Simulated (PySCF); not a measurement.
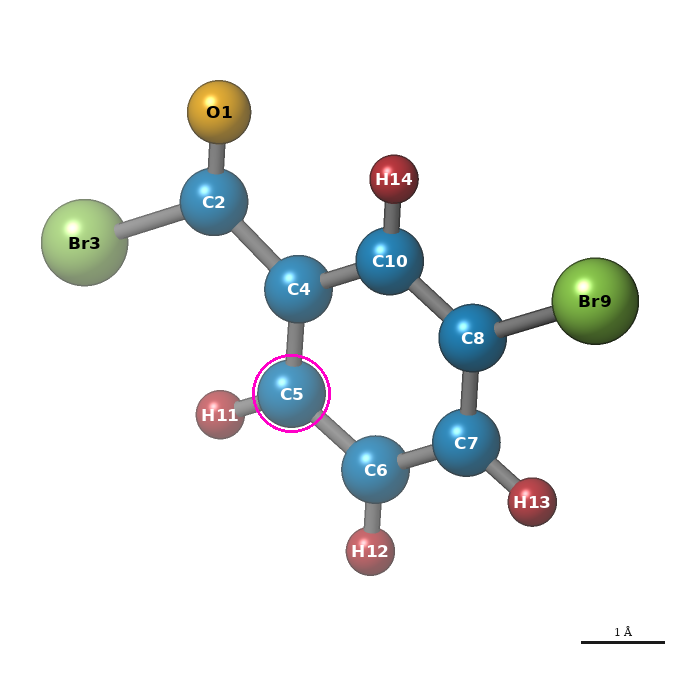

Orthographic view. Distant atoms are faded towards the background colour. The computed structure is the end point of a PBE0-D3(BJ)/def2-SVP optimisation. No frequency run is at hand to confirm it as a minimum.

Q: Name the neighbours of the circled atom.

A: The circled atom is C5; it is bonded to C4, C6, H11.

Q: Which atom is nearest the viewer?

A: Br9, 1.9 Å in front of the mean position.

Q: What is the shortest path along bonds from the circled atom to O1?

A: C5–C4–C2–O1, 3 bonds; through space the two are 3.64 Å apart.

Q: Which two atoms are farthest apart in space?

A: Br3 and Br9, 7.05 Å.

The PBE0-D3(BJ)/def2-SVP geometry optimisation behind this (14 atoms in its input) needed 5.5 min (wall time) on one thread of Arm Neoverse V1, with a peak memory of 0.93 GiB. The host was shared, so the time is rough.
